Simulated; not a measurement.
# CH4ClFSn: geometry optimisation

Aim: relax CH4ClFSn at this level.

Program: an electronic-structure code. Level of theory: RKS PBE0-D4/def2-SVP. These are calculated values, not measurements.

### 1 The starting structure

SMILES `[F][SnH2][CH2]Cl`, 8 atoms, charge 0, spin multiplicity 1.

Atoms are counted from 1 here; the program's logs count them from 0.

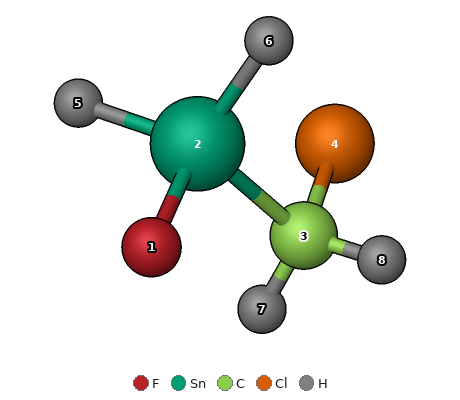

Start geometry, drawn with fluorine red, tin teal, carbon green, chlorine orange, hydrogen grey; atoms are numbered from 1 in the order of the file.

As a file:

```
F    -2.1993    1.0957    0.3089
Sn   -0.3217    0.9314   -0.2628
C     0.3374   -1.0635    0.3183
Cl    2.0035   -1.2536   -0.3460
H    -0.3335    1.1028   -1.9783
H     0.5393    2.1537    0.5975
H    -0.3119   -1.8491   -0.1113
H     0.3784   -1.1744    1.4181
```

### 2 Relaxation

File input.yaml:

```yaml
crystal:
  periodic: [false, false, false]
  atoms:
    - { symbol: F, position_ang: [-2.199271, 1.095681, 0.308895] }
    - { symbol: Sn, position_ang: [-0.32173, 0.931395, -0.262795] }
    - { symbol: C, position_ang: [0.337407, -1.063542, 0.318348] }
    - { symbol: Cl, position_ang: [2.003482, -1.253624, -0.34602] }
    - { symbol: H, position_ang: [-0.333535, 1.102833, -1.978334] }
    - { symbol: H, position_ang: [0.539335, 2.153746, 0.597468] }
    - { symbol: H, position_ang: [-0.311889, -1.849138, -0.111315] }
    - { symbol: H, position_ang: [0.378401, -1.17445, 1.418052] }
basis:
  gaussian: { orbitals: def2-SVP }
hamiltonian:
  xc: pbe0
  dispersion: d4
output:
  forces: true
relax:
  f_tol: 0.003
  max_steps: 120
```

On the command line:

```console
$ dft run input.yaml --threads 1 --pin off --max-ram 2560MiB --backend cpu --events-out ev --progress --plain --runs-dir out
```

The log of the run, shortened:

```text
Warning: RAYON_NUM_THREADS=1 ignored (pool sized by the plan → 1); use --threads N
[...]
Functional definition: PBE0
[...]
1063 factors; integrals over basis functions are off by at most 4.3e-4 eV
[...]
mean field -22158.29279229 eV, -814.3022406865 hartree, gradient 1.9e-5 eV, S^2 0.000000; 0 other end points of the search recorded, 0 dependent functions left out
[...]
reference -22158.29282140 eV, -814.3022417562 hartree; 29, 29 occupied and 63, 63 virtual orbitals, 1063 factors
relax step   1: F+E_penalty+E_count = -22158.43467974 eV  Δ(F+E_penalty+E_count) = +0.000e0 eV  max|allowed force component| = 4.719e-1 eV/Å  Δτ_max = 0.0000 Å  (25 SCF iters, accepted)
[...]
relax step   3: F+E_penalty+E_count = -22158.45273633 eV  Δ(F+E_penalty+E_count) = -2.984e-3 eV  max|allowed force component| = 9.145e-2 eV/Å  Δτ_max = 0.0221 Å  (30 SCF iters, accepted)
[...]
relax step   5: F+E_penalty+E_count = -22158.45334004 eV  Δ(F+E_penalty+E_count) = -6.037e-4 eV  max|allowed force component| = 1.236e-2 eV/Å  Δτ_max = 0.0147 Å  (31 SCF iters, accepted)
[...]
relax step   7: F+E_penalty+E_count = -22158.45359896 eV  Δ(F+E_penalty+E_count) = -8.695e-5 eV  max|allowed force component| = 9.934e-3 eV/Å  Δτ_max = 0.0364 Å  (30 SCF iters, accepted)
[...]
relax step   9: F+E_penalty+E_count = -22158.45363107 eV  Δ(F+E_penalty+E_count) = -3.210e-5 eV  max|allowed force component| = 3.273e-3 eV/Å  Δτ_max = 0.0034 Å  (20 SCF iters, accepted)
[...]
relax step  10: F+E_penalty+E_count = -22158.45363361 eV  Δ(F+E_penalty+E_count) = -2.539e-6 eV  max|allowed force component| = 6.704e-4 eV/Å  Δτ_max = 0.0007 Å  (20 SCF iters, accepted)
1063 factors; integrals over basis functions are off by at most 4.1e-4 eV
mean field -22158.31086786 eV, -814.3029049512 hartree, gradient 3.7e-5 eV, S^2 0.000000; 1 other end points of the search recorded, 0 dependent functions left out
[...]
reference -22158.31089690 eV, -814.3029060186 hartree; 29, 29 occupied and 63, 63 virtual orbitals, 1063 factors
Total energy: -22158.45366265 eV, -814.3081525630 hartree
Atom 0 at    -2.152903     1.095264     0.356369 Å, force     0.000283    -0.000107    -0.000045 eV/Å
Atom 1 at    -0.315473     0.923170    -0.269223 Å, force    -0.000290    -0.000235     0.000195 eV/Å
Atom 2 at     0.329786    -1.052309     0.306375 Å, force    -0.000670     0.000220     0.000146 eV/Å
Atom 3 at     2.017919    -1.219688    -0.265103 Å, force    -0.000294     0.000018     0.000143 eV/Å
Atom 4 at    -0.388537     1.086443    -1.966942 Å, force     0.000087    -0.000016    -0.000078 eV/Å
Atom 5 at     0.566843     2.132355     0.551533 Å, force     0.000165     0.000046    -0.000013 eV/Å
Atom 6 at    -0.278926    -1.835202    -0.164426 Å, force     0.000318    -0.000043    -0.000324 eV/Å
Atom 7 at     0.313491    -1.187131     1.395716 Å, force     0.000402     0.000116    -0.000024 eV/Å
Dipole moment:     0.227063    -0.089765    -0.048760 e Å
```

Wall time 44 s (1 thread of Arm Neoverse V2, shared host); peak memory 0.2 GiB.

Energy and force along the way: (the energy doesn't fall at every step)

```tsv
step	energy from step 1 (eV)	largest force component (eV/Å)
1	0.0000	0.4719
2	-0.0151	0.1544
3	-0.0181	0.0915
4	-0.0149	0.3564
5	-0.0187	0.0124
6	-0.0188	0.0040
7	-0.0189	0.0099
8	-0.0189	0.0168
9	-0.0190	0.0033
10	-0.0190	0.0007
```

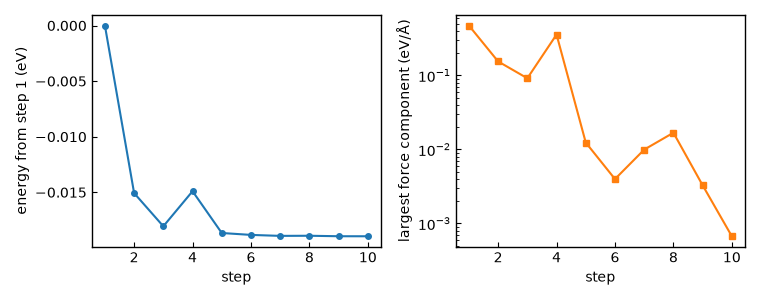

Energy and largest force along the relaxation.

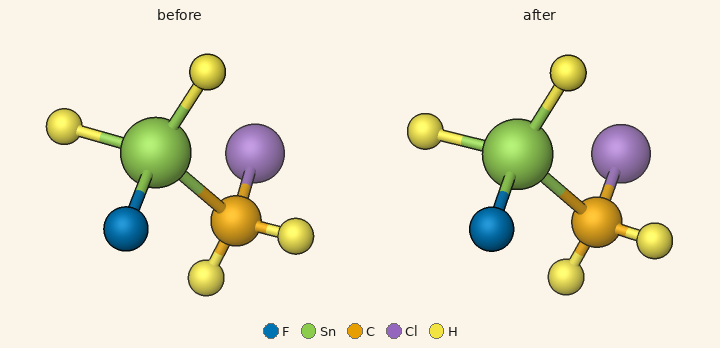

The geometry before (left) and after (right).

Bond lengths before and after, largest changes first:

```tsv
bond	before (Å)	after (Å)	change (Å)
Sn2–C3	2.180	2.156	-0.023
F1–Sn2	1.970	1.949	-0.021
Sn2–H6	1.725	1.707	-0.018
Sn2–H5	1.724	1.707	-0.017
C3–Cl4	1.804	1.790	-0.014
C3–H7	1.106	1.098	-0.008
C3–H8	1.106	1.098	-0.008
```

### 3 Outcome

```
             quantity      value
        energy gained  0.0190 eV
root mean square move    0.060 Å
        dipole moment     1.20 D
```

In words: Bond lengths: F1–Sn2 1.949 Å, Sn2–C3 2.156 Å, Sn2–H5 1.707 Å, Sn2–H6 1.707 Å, C3–Cl4 1.790 Å, C3–H7 1.098 Å, C3–H8 1.098 Å. Angles: F1–Sn2–C3 106.1°, F1–Sn2–H5 105.7°, F1–Sn2–H6 105.7°, C3–Sn2–H5 111.5°, C3–Sn2–H6 111.5°, H5–Sn2–H6 115.6°, Sn2–C3–Cl4 106.4°, Sn2–C3–H7 111.9°, Sn2–C3–H8 111.9°, Cl4–C3–H7 108.6°, Cl4–C3–H8 108.6°, H7–C3–H8 109.3°. No frequencies were computed here.
